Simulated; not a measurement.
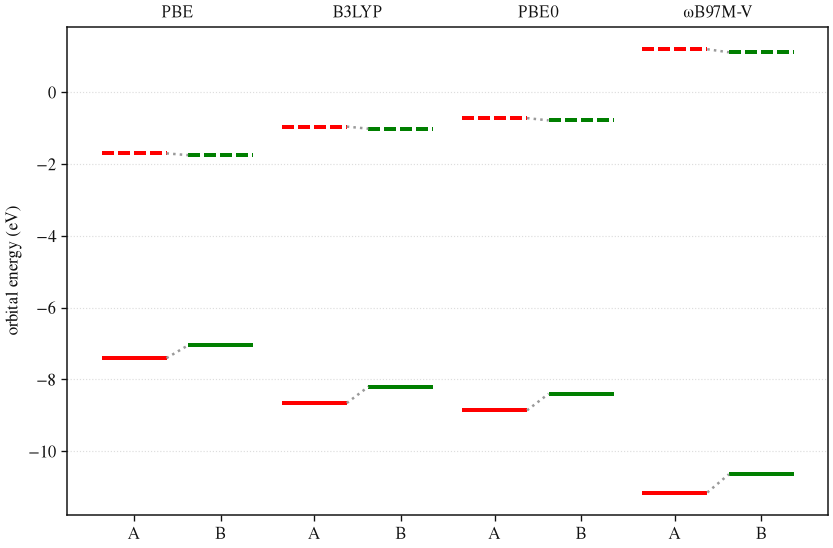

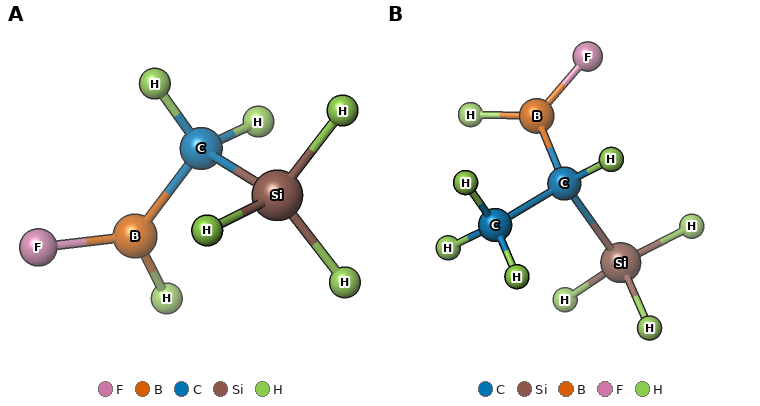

One change: A, CH₆BFSi (SMILES FBC[SiH3]), becomes B, C₂H₈BFSi (SMILES C[C@@H]([SiH3])BF). H on C is replaced by CH₃. HOMO (solid) and LUMO (dashed) computed in def2-TZVPP at PBE0-D4/def2-TZVP geometries, both minima by their frequencies, gas phase. Empty levels above zero depend strongly on the basis.

> What does the change do to HOMO and LUMO?

PBE: the HOMO rises by 0.36 eV, the LUMO falls by 0.05 eV, and the separation goes from 5.70 to 5.30 eV. B3LYP: the HOMO rises by 0.46 eV, the LUMO falls by 0.06 eV, and the separation goes from 7.70 to 7.19 eV. PBE0: the HOMO rises by 0.46 eV, the LUMO falls by 0.06 eV, and the separation goes from 8.14 to 7.61 eV. ωB97M-V: the HOMO rises by 0.51 eV, the LUMO falls by 0.08 eV, and the separation goes from 12.35 to 11.75 eV.

> Do the functionals agree on the effect?

They agree on the direction for both levels; the HOMO shift lies between 0.36 and 0.51 eV and the LUMO shift between −0.08 and −0.05 eV, while the separations themselves differ by up to 6.6 eV between functionals.

Caveats: one conformer of each flexible molecule.
